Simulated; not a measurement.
# BNH4SF2: molecular dynamics (part 1 of 3)

System: BNH4SF2.
Method: RHF/6-31G*.

It belongs to a series of runs on one base structure; here: dynamics from the highest image of the converged band.

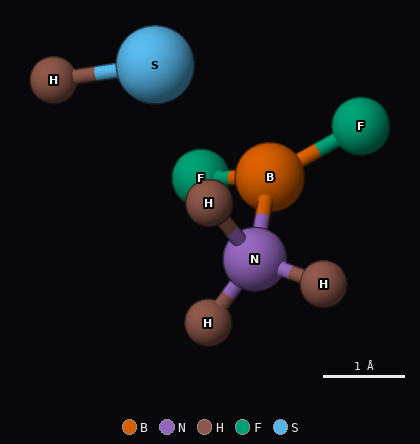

*The starting structure (ball-and-stick view, seen at a tilt).*

Bond lengths as drawn: B–F 1.30 Å, B–N 1.51 Å, H–N 1.01 to 1.14 Å and H–S 1.33 Å.

### Input
```yaml
crystal:
  periodic: [false, false, false]
  atoms:
    - { symbol: B, position_ang: [-0.061277, -0.206261, 0.285972] }
    - { symbol: "N", position_ang: [0.080481, 0.201468, 1.732864] }
    - { symbol: H, position_ang: [-0.630586, -0.162904, 2.344027] }
    - { symbol: H, position_ang: [0.995026, 0.056105, 2.126374] }
    - { symbol: F, position_ang: [1.023659, -0.362071, -0.40392] }
    - { symbol: F, position_ang: [-1.219727, -0.635353, -0.104962] }
    - { symbol: S, position_ang: [-0.384816, 2.694038, 0.325926] }
    - { symbol: H, position_ang: [-1.710683, 2.780378, 0.425674] }
    - { symbol: H, position_ang: [-0.091278, 1.308802, 1.548848] }
basis:
  gaussian: { orbitals: "6-31G*" }
hamiltonian:
  xc: hf
md:
  timestep: 0.5
  n_steps: 200
  ensemble: nve
  temperature: 100.0
  initial_velocities: maxwell_boltzmann
  seed: 11729
```

Launched with:
```bash
dft run input.yaml --threads 1 --pin off --max-ram 2048MiB --backend cpu --events-out ev --progress --plain --runs-dir out
```

### The program's output
```
Engine: dft, aarch64-unknown-linux-gnu
Functional definition: HF
  exchange = exact_x
  correlation = 0
896 factors; integrals over basis functions are off by at most 7.0e-4 eV
mean field evaluation 1: about -18444.9216 eV, gradient 3.7e1 eV
mean field evaluation 2: about -18444.9792 eV, gradient 3.7e1 eV
mean field evaluation 4: about -18448.0476 eV, gradient 3.3e0 eV
mean field evaluation 8: about -18448.0788 eV, gradient 9.5e-5 eV
mean field -18448.07880027 eV, -677.9543913530 hartree, gradient 2.5e-5 eV, S^2 0.000000; 0 other end points of the search recorded, 0 dependent functions left out
the calculation of the forces begins
reference -18448.07880027 eV, -677.9543913530 hartree; 25, 25 occupied and 62, 62 virtual orbitals, 896 factors
md step     0: t =     0.00 fs  T =   100.0 K  F+E_penalty+E_count = -18448.07880027 eV  E_kin = 0.090482 eV  conserved = -18447.98831827 eV  (33 SCF iters)
these checks for a lower state are left out or cut short: starts, cluster_reference, orbital_swaps, neighbouring_geometries, increment
896 factors; integrals over basis functions are off by at most 7.0e-4 eV
mean field evaluation 16: about -18448.0770 eV, gradient 1.3e-5 eV
mean field -18448.07700361 eV, -677.9543253269 hartree, gradient 1.6e-5 eV, S^2 0.000000; 0 other end points of the search recorded, 0 dependent functions left out
the calculation of the forces begins
reference -18448.07700361 eV, -677.9543253269 hartree; 25, 25 occupied and 62, 62 virtual orbitals, 896 factors
md step     1: t =     0.50 fs  T =    98.0 K  F+E_penalty+E_count = -18448.07700361 eV  E_kin = 0.088711 eV  conserved = -18447.98829222 eV  (27 SCF iters)
[... from here on the SCF iterations and repeated set-up lines of each step are left out, up to the last step ...]
md step     2: t =     1.00 fs  T =    93.4 K  F+E_penalty+E_count = -18448.07272662 eV  E_kin = 0.084502 eV  conserved = -18447.98822478 eV  (27 SCF iters)
md step     3: t =     1.50 fs  T =    87.2 K  F+E_penalty+E_count = -18448.06702646 eV  E_kin = 0.078884 eV  conserved = -18447.98814239 eV  (27 SCF iters)
md step     4: t =     2.00 fs  T =    80.8 K  F+E_penalty+E_count = -18448.06118840 eV  E_kin = 0.073110 eV  conserved = -18447.98807815 eV  (27 SCF iters)
md step     5: t =     2.50 fs  T =    75.3 K  F+E_penalty+E_count = -18448.05621605 eV  E_kin = 0.068162 eV  conserved = -18447.98805426 eV  (27 SCF iters)
md step     6: t =     3.00 fs  T =    71.2 K  F+E_penalty+E_count = -18448.05249105 eV  E_kin = 0.064421 eV  conserved = -18447.98806987 eV  (26 SCF iters)
md step     7: t =     3.50 fs  T =    68.2 K  F+E_penalty+E_count = -18448.04978486 eV  E_kin = 0.061682 eV  conserved = -18447.98810324 eV  (27 SCF iters)
md step     8: t =     4.00 fs  T =    65.7 K  F+E_penalty+E_count = -18448.04758717 eV  E_kin = 0.059460 eV  conserved = -18447.98812680 eV  (27 SCF iters)
md step     9: t =     4.50 fs  T =    63.4 K  F+E_penalty+E_count = -18448.04552792 eV  E_kin = 0.057405 eV  conserved = -18447.98812328 eV  (27 SCF iters)
md step    10: t =     5.00 fs  T =    61.4 K  F+E_penalty+E_count = -18448.04364847 eV  E_kin = 0.055555 eV  conserved = -18447.98809304 eV  (27 SCF iters)
md step    11: t =     5.50 fs  T =    60.1 K  F+E_penalty+E_count = -18448.04240414 eV  E_kin = 0.054354 eV  conserved = -18447.98805060 eV  (27 SCF iters)
md step    12: t =     6.00 fs  T =    60.2 K  F+E_penalty+E_count = -18448.04244147 eV  E_kin = 0.054425 eV  conserved = -18447.98801630 eV  (28 SCF iters)
md step    13: t =     6.50 fs  T =    62.2 K  F+E_penalty+E_count = -18448.04428382 eV  E_kin = 0.056278 eV  conserved = -18447.98800543 eV  (27 SCF iters)
md step    14: t =     7.00 fs  T =    66.4 K  F+E_penalty+E_count = -18448.04807907 eV  E_kin = 0.060055 eV  conserved = -18447.98802401 eV  (26 SCF iters)
md step    15: t =     7.50 fs  T =    72.3 K  F+E_penalty+E_count = -18448.05350696 eV  E_kin = 0.065442 eV  conserved = -18447.98806484 eV  (26 SCF iters)
md step    16: t =     8.00 fs  T =    79.3 K  F+E_penalty+E_count = -18448.05989485 eV  E_kin = 0.071786 eV  conserved = -18447.98810867 eV  (27 SCF iters)
md step    17: t =     8.50 fs  T =    86.6 K  F+E_penalty+E_count = -18448.06652028 eV  E_kin = 0.078390 eV  conserved = -18447.98812995 eV  (27 SCF iters)
md step    18: t =     9.00 fs  T =    93.8 K  F+E_penalty+E_count = -18448.07301442 eV  E_kin = 0.084909 eV  conserved = -18447.98810506 eV  (27 SCF iters)
md step    19: t =     9.50 fs  T =   101.4 K  F+E_penalty+E_count = -18448.07972957 eV  E_kin = 0.091708 eV  conserved = -18447.98802200 eV  (26 SCF iters)
md step    20: t =    10.00 fs  T =   110.6 K  F+E_penalty+E_count = -18448.08792060 eV  E_kin = 0.100034 eV  conserved = -18447.98788671 eV  (34 SCF iters)
md step    21: t =    10.50 fs  T =   123.7 K  F+E_penalty+E_count = -18448.09965358 eV  E_kin = 0.111934 eV  conserved = -18447.98771948 eV  (34 SCF iters)
md step    22: t =    11.00 fs  T =   143.6 K  F+E_penalty+E_count = -18448.11750126 eV  E_kin = 0.129959 eV  conserved = -18447.98754177 eV  (33 SCF iters)
md step    23: t =    11.50 fs  T =   173.4 K  F+E_penalty+E_count = -18448.14423072 eV  E_kin = 0.156869 eV  conserved = -18447.98736135 eV  (35 SCF iters)
md step    24: t =    12.00 fs  T =   216.1 K  F+E_penalty+E_count = -18448.18270832 eV  E_kin = 0.195539 eV  conserved = -18447.98716925 eV  (33 SCF iters)
md step    25: t =    12.50 fs  T =   275.3 K  F+E_penalty+E_count = -18448.23606839 eV  E_kin = 0.249110 eV  conserved = -18447.98695874 eV  (33 SCF iters)
md step    26: t =    13.00 fs  T =   354.9 K  F+E_penalty+E_count = -18448.30787234 eV  E_kin = 0.321109 eV  conserved = -18447.98676349 eV  (33 SCF iters)
md step    27: t =    13.50 fs  T =   458.6 K  F+E_penalty+E_count = -18448.40168943 eV  E_kin = 0.414980 eV  conserved = -18447.98670896 eV  (33 SCF iters)
md step    28: t =    14.00 fs  T =   588.3 K  F+E_penalty+E_count = -18448.51936306 eV  E_kin = 0.532305 eV  conserved = -18447.98705766 eV  (33 SCF iters)
md step    29: t =    14.50 fs  T =   739.5 K  F+E_penalty+E_count = -18448.65732850 eV  E_kin = 0.669113 eV  conserved = -18447.98821568 eV  (33 SCF iters)
md step    30: t =    15.00 fs  T =   895.7 K  F+E_penalty+E_count = -18448.80101767 eV  E_kin = 0.810408 eV  conserved = -18447.99061015 eV  (32 SCF iters)
md step    31: t =    15.50 fs  T =  1022.4 K  F+E_penalty+E_count = -18448.91939108 eV  E_kin = 0.925092 eV  conserved = -18447.99429944 eV  (32 SCF iters)
md step    32: t =    16.00 fs  T =  1069.2 K  F+E_penalty+E_count = -18448.96564956 eV  E_kin = 0.967427 eV  conserved = -18447.99822257 eV  (32 SCF iters)
md step    33: t =    16.50 fs  T =   989.5 K  F+E_penalty+E_count = -18448.89488599 eV  E_kin = 0.895362 eV  conserved = -18447.99952412 eV  (32 SCF iters)
md step    34: t =    17.00 fs  T =   786.3 K  F+E_penalty+E_count = -18448.70619868 eV  E_kin = 0.711474 eV  conserved = -18447.99472456 eV  (32 SCF iters)
md step    35: t =    17.50 fs  T =   555.7 K  F+E_penalty+E_count = -18448.48748809 eV  E_kin = 0.502798 eV  conserved = -18447.98469056 eV  (33 SCF iters)
md step    36: t =    18.00 fs  T =   458.2 K  F+E_penalty+E_count = -18448.39283702 eV  E_kin = 0.414624 eV  conserved = -18447.97821319 eV  (33 SCF iters)
md step    37: t =    18.50 fs  T =   589.6 K  F+E_penalty+E_count = -18448.51626461 eV  E_kin = 0.533511 eV  conserved = -18447.98275409 eV  (34 SCF iters)
md step    38: t =    19.00 fs  T =   882.9 K  F+E_penalty+E_count = -18448.79199379 eV  E_kin = 0.798841 eV  conserved = -18447.99315278 eV  (32 SCF iters)
md step    39: t =    19.50 fs  T =  1175.2 K  F+E_penalty+E_count = -18449.06314045 eV  E_kin = 1.063376 eV  conserved = -18447.99976478 eV  (32 SCF iters)
md step    40: t =    20.00 fs  T =  1345.5 K  F+E_penalty+E_count = -18449.21745663 eV  E_kin = 1.217399 eV  conserved = -18448.00005809 eV  (33 SCF iters)
md step    41: t =    20.50 fs  T =  1366.6 K  F+E_penalty+E_count = -18449.23347927 eV  E_kin = 1.236556 eV  conserved = -18447.99692280 eV  (32 SCF iters)
md step    42: t =    21.00 fs  T =  1273.9 K  F+E_penalty+E_count = -18449.14596744 eV  E_kin = 1.152681 eV  conserved = -18447.99328618 eV  (33 SCF iters)
md step    43: t =    21.50 fs  T =  1119.5 K  F+E_penalty+E_count = -18449.00335811 eV  E_kin = 1.012946 eV  conserved = -18447.99041164 eV  (33 SCF iters)
md step    44: t =    22.00 fs  T =   948.5 K  F+E_penalty+E_count = -18448.84666858 eV  E_kin = 0.858206 eV  conserved = -18447.98846300 eV  (34 SCF iters)
md step    45: t =    22.50 fs  T =   793.2 K  F+E_penalty+E_count = -18448.70491590 eV  E_kin = 0.717680 eV  conserved = -18447.98723620 eV  (35 SCF iters)
md step    46: t =    23.00 fs  T =   674.6 K  F+E_penalty+E_count = -18448.59694302 eV  E_kin = 0.610432 eV  conserved = -18447.98651128 eV  (33 SCF iters)
md step    47: t =    23.50 fs  T =   605.7 K  F+E_penalty+E_count = -18448.53415128 eV  E_kin = 0.548010 eV  conserved = -18447.98614119 eV  (34 SCF iters)
md step    48: t =    24.00 fs  T =   592.9 K  F+E_penalty+E_count = -18448.52247278 eV  E_kin = 0.536428 eV  conserved = -18447.98604471 eV  (26 SCF iters)
md step    49: t =    24.50 fs  T =   638.0 K  F+E_penalty+E_count = -18448.56350174 eV  E_kin = 0.577317 eV  conserved = -18447.98618464 eV  (34 SCF iters)
md step    50: t =    25.00 fs  T =   738.8 K  F+E_penalty+E_count = -18448.65502579 eV  E_kin = 0.668467 eV  conserved = -18447.98655866 eV  (34 SCF iters)
md step    51: t =    25.50 fs  T =   888.4 K  F+E_penalty+E_count = -18448.79106674 eV  E_kin = 0.803859 eV  conserved = -18447.98720803 eV  (34 SCF iters)
md step    52: t =    26.00 fs  T =  1075.5 K  F+E_penalty+E_count = -18448.96132485 eV  E_kin = 0.973090 eV  conserved = -18447.98823441 eV  (34 SCF iters)
md step    53: t =    26.50 fs  T =  1282.0 K  F+E_penalty+E_count = -18449.14981616 eV  E_kin = 1.160010 eV  conserved = -18447.98980574 eV  (34 SCF iters)
md step    54: t =    27.00 fs  T =  1481.7 K  F+E_penalty+E_count = -18449.33273296 eV  E_kin = 1.340641 eV  conserved = -18447.99209241 eV  (33 SCF iters)
md step    55: t =    27.50 fs  T =  1637.5 K  F+E_penalty+E_count = -18449.47666539 eV  E_kin = 1.481631 eV  conserved = -18447.99503461 eV  (33 SCF iters)
md step    56: t =    28.00 fs  T =  1705.3 K  F+E_penalty+E_count = -18449.54083900 eV  E_kin = 1.542984 eV  conserved = -18447.99785461 eV  (32 SCF iters)
md step    57: t =    28.50 fs  T =  1648.6 K  F+E_penalty+E_count = -18449.49026866 eV  E_kin = 1.491697 eV  conserved = -18447.99857211 eV  (32 SCF iters)
md step    58: t =    29.00 fs  T =  1470.4 K  F+E_penalty+E_count = -18449.32516578 eV  E_kin = 1.330470 eV  conserved = -18447.99469534 eV  (32 SCF iters)
md step    59: t =    29.50 fs  T =  1245.4 K  F+E_penalty+E_count = -18449.11339373 eV  E_kin = 1.126897 eV  conserved = -18447.98649655 eV  (32 SCF iters)
md step    60: t =    30.00 fs  T =  1104.6 K  F+E_penalty+E_count = -18448.97949035 eV  E_kin = 0.999489 eV  conserved = -18447.98000142 eV  (32 SCF iters)
md step    61: t =    30.50 fs  T =  1144.4 K  F+E_penalty+E_count = -18449.01724703 eV  E_kin = 1.035472 eV  conserved = -18447.98177528 eV  (33 SCF iters)
md step    62: t =    31.00 fs  T =  1339.1 K  F+E_penalty+E_count = -18449.20141520 eV  E_kin = 1.211615 eV  conserved = -18447.98980010 eV  (33 SCF iters)
md step    63: t =    31.50 fs  T =  1567.0 K  F+E_penalty+E_count = -18449.41434137 eV  E_kin = 1.417839 eV  conserved = -18447.99650284 eV  (33 SCF iters)
md step    64: t =    32.00 fs  T =  1714.9 K  F+E_penalty+E_count = -18449.54992599 eV  E_kin = 1.551713 eV  conserved = -18447.99821283 eV  (32 SCF iters)
md step    65: t =    32.50 fs  T =  1740.4 K  F+E_penalty+E_count = -18449.57110466 eV  E_kin = 1.574787 eV  conserved = -18447.99631759 eV  (34 SCF iters)
md step    66: t =    33.00 fs  T =  1661.0 K  F+E_penalty+E_count = -18449.49621739 eV  E_kin = 1.502890 eV  conserved = -18447.99332773 eV  (33 SCF iters)
md step    67: t =    33.50 fs  T =  1517.9 K  F+E_penalty+E_count = -18449.36418063 eV  E_kin = 1.373469 eV  conserved = -18447.99071195 eV  (35 SCF iters)
md step    68: t =    34.00 fs  T =  1351.5 K  F+E_penalty+E_count = -18449.21171121 eV  E_kin = 1.222829 eV  conserved = -18447.98888217 eV  (33 SCF iters)
md step    69: t =    34.50 fs  T =  1191.3 K  F+E_penalty+E_count = -18449.06563852 eV  E_kin = 1.077898 eV  conserved = -18447.98774008 eV  (34 SCF iters)
md step    70: t =    35.00 fs  T =  1056.8 K  F+E_penalty+E_count = -18448.94328767 eV  E_kin = 0.956225 eV  conserved = -18447.98706309 eV  (34 SCF iters)
md step    71: t =    35.50 fs  T =   959.9 K  F+E_penalty+E_count = -18448.85523467 eV  E_kin = 0.868564 eV  conserved = -18447.98667018 eV  (34 SCF iters)
md step    72: t =    36.00 fs  T =   907.7 K  F+E_penalty+E_count = -18448.80775298 eV  E_kin = 0.821290 eV  conserved = -18447.98646253 eV  (34 SCF iters)
md step    73: t =    36.50 fs  T =   903.8 K  F+E_penalty+E_count = -18448.80418600 eV  E_kin = 0.817777 eV  conserved = -18447.98640928 eV  (34 SCF iters)
md step    74: t =    37.00 fs  T =   949.2 K  F+E_penalty+E_count = -18448.84537280 eV  E_kin = 0.858855 eV  conserved = -18447.98651827 eV  (34 SCF iters)
md step    75: t =    37.50 fs  T =  1041.9 K  F+E_penalty+E_count = -18448.92952438 eV  E_kin = 0.942706 eV  conserved = -18447.98681846 eV  (34 SCF iters)
md step    76: t =    38.00 fs  T =  1176.4 K  F+E_penalty+E_count = -18449.05180640 eV  E_kin = 1.064440 eV  conserved = -18447.98736659 eV  (34 SCF iters)
md step    77: t =    38.50 fs  T =  1343.1 K  F+E_penalty+E_count = -18449.20354357 eV  E_kin = 1.215271 eV  conserved = -18447.98827289 eV  (34 SCF iters)
md step    78: t =    39.00 fs  T =  1526.3 K  F+E_penalty+E_count = -18449.37072690 eV  E_kin = 1.381014 eV  conserved = -18447.98971262 eV  (34 SCF iters)
md step    79: t =    39.50 fs  T =  1701.9 K  F+E_penalty+E_count = -18449.53176435 eV  E_kin = 1.539900 eV  conserved = -18447.99186403 eV  (32 SCF iters)
md step    80: t =    40.00 fs  T =  1835.6 K  F+E_penalty+E_count = -18449.65557623 eV  E_kin = 1.660894 eV  conserved = -18447.99468251 eV  (33 SCF iters)
md step    81: t =    40.50 fs  T =  1885.6 K  F+E_penalty+E_count = -18449.70357298 eV  E_kin = 1.706139 eV  conserved = -18447.99743401 eV  (33 SCF iters)
md step    82: t =    41.00 fs  T =  1816.8 K  F+E_penalty+E_count = -18449.64212987 eV  E_kin = 1.643909 eV  conserved = -18447.99822041 eV  (32 SCF iters)
md step    83: t =    41.50 fs  T =  1631.6 K  F+E_penalty+E_count = -18449.47086714 eV  E_kin = 1.476280 eV  conserved = -18447.99458727 eV  (33 SCF iters)
md step    84: t =    42.00 fs  T =  1401.6 K  F+E_penalty+E_count = -18449.25478772 eV  E_kin = 1.268160 eV  conserved = -18447.98662741 eV  (33 SCF iters)
md step    85: t =    42.50 fs  T =  1255.3 K  F+E_penalty+E_count = -18449.11587345 eV  E_kin = 1.135817 eV  conserved = -18447.98005635 eV  (32 SCF iters)
md step    86: t =    43.00 fs  T =  1290.8 K  F+E_penalty+E_count = -18449.14945223 eV  E_kin = 1.167932 eV  conserved = -18447.98151996 eV  (32 SCF iters)
md step    87: t =    43.50 fs  T =  1486.6 K  F+E_penalty+E_count = -18449.33451395 eV  E_kin = 1.345062 eV  conserved = -18447.98945192 eV  (32 SCF iters)
md step    88: t =    44.00 fs  T =  1722.0 K  F+E_penalty+E_count = -18449.55452801 eV  E_kin = 1.558144 eV  conserved = -18447.99638401 eV  (32 SCF iters)
md step    89: t =    44.50 fs  T =  1880.6 K  F+E_penalty+E_count = -18449.69994507 eV  E_kin = 1.701568 eV  conserved = -18447.99837674 eV  (35 SCF iters)
md step    90: t =    45.00 fs  T =  1914.9 K  F+E_penalty+E_count = -18449.72924671 eV  E_kin = 1.732610 eV  conserved = -18447.99663687 eV  (32 SCF iters)
md step    91: t =    45.50 fs  T =  1839.5 K  F+E_penalty+E_count = -18449.65805335 eV  E_kin = 1.664374 eV  conserved = -18447.99367918 eV  (32 SCF iters)
md step    92: t =    46.00 fs  T =  1694.7 K  F+E_penalty+E_count = -18449.52446345 eV  E_kin = 1.533432 eV  conserved = -18447.99103172 eV  (33 SCF iters)
md step    93: t =    46.50 fs  T =  1521.1 K  F+E_penalty+E_count = -18449.36547454 eV  E_kin = 1.376328 eV  conserved = -18447.98914630 eV  (32 SCF iters)
md step    94: t =    47.00 fs  T =  1349.1 K  F+E_penalty+E_count = -18449.20867170 eV  E_kin = 1.220730 eV  conserved = -18447.98794217 eV  (34 SCF iters)
md step    95: t =    47.50 fs  T =  1199.2 K  F+E_penalty+E_count = -18449.07229743 eV  E_kin = 1.085091 eV  conserved = -18447.98720631 eV  (34 SCF iters)
md step    96: t =    48.00 fs  T =  1084.3 K  F+E_penalty+E_count = -18448.96783626 eV  E_kin = 0.981074 eV  conserved = -18447.98676212 eV  (34 SCF iters)
md step    97: t =    48.50 fs  T =  1012.2 K  F+E_penalty+E_count = -18448.90238408 eV  E_kin = 0.915877 eV  conserved = -18447.98650681 eV  (34 SCF iters)
md step    98: t =    49.00 fs  T =   987.7 K  F+E_penalty+E_count = -18448.88006919 eV  E_kin = 0.893669 eV  conserved = -18447.98640022 eV  (28 SCF iters)
md step    99: t =    49.50 fs  T =  1012.5 K  F+E_penalty+E_count = -18448.90260449 eV  E_kin = 0.916159 eV  conserved = -18447.98644589 eV  (27 SCF iters)
md step   100: t =    50.00 fs  T =  1085.9 K  F+E_penalty+E_count = -18448.96921354 eV  E_kin = 0.982532 eV  conserved = -18447.98668126 eV  (34 SCF iters)
md step   101: t =    50.50 fs  T =  1203.4 K  F+E_penalty+E_count = -18449.07607392 eV  E_kin = 1.088894 eV  conserved = -18447.98718039 eV  (34 SCF iters)
md step   102: t =    51.00 fs  T =  1356.3 K  F+E_penalty+E_count = -18449.21526145 eV  E_kin = 1.227196 eV  conserved = -18447.98806516 eV  (34 SCF iters)
md step   103: t =    51.50 fs  T =  1529.1 K  F+E_penalty+E_count = -18449.37308225 eV  E_kin = 1.383574 eV  conserved = -18447.98950789 eV  (34 SCF iters)
md step   104: t =    52.00 fs  T =  1697.8 K  F+E_penalty+E_count = -18449.52785908 eV  E_kin = 1.536181 eV  conserved = -18447.99167842 eV  (33 SCF iters)
md step   105: t =    52.50 fs  T =  1827.5 K  F+E_penalty+E_count = -18449.64814206 eV  E_kin = 1.653599 eV  conserved = -18447.99454288 eV  (32 SCF iters)
md step   106: t =    53.00 fs  T =  1875.6 K  F+E_penalty+E_count = -18449.69453852 eV  E_kin = 1.697124 eV  conserved = -18447.99741457 eV  (33 SCF iters)
md step   107: t =    53.50 fs  T =  1804.9 K  F+E_penalty+E_count = -18449.63157969 eV  E_kin = 1.633138 eV  conserved = -18447.99844200 eV  (32 SCF iters)
md step   108: t =    54.00 fs  T =  1614.1 K  F+E_penalty+E_count = -18449.45556418 eV  E_kin = 1.460481 eV  conserved = -18447.99508324 eV  (33 SCF iters)
```

Timing: the run behind this (9 atoms in its input) took 5.4 min (wall time) on one thread of Arm Neoverse V1, with a peak memory of 0.15 GiB. The host was shared, and the program was a development build.
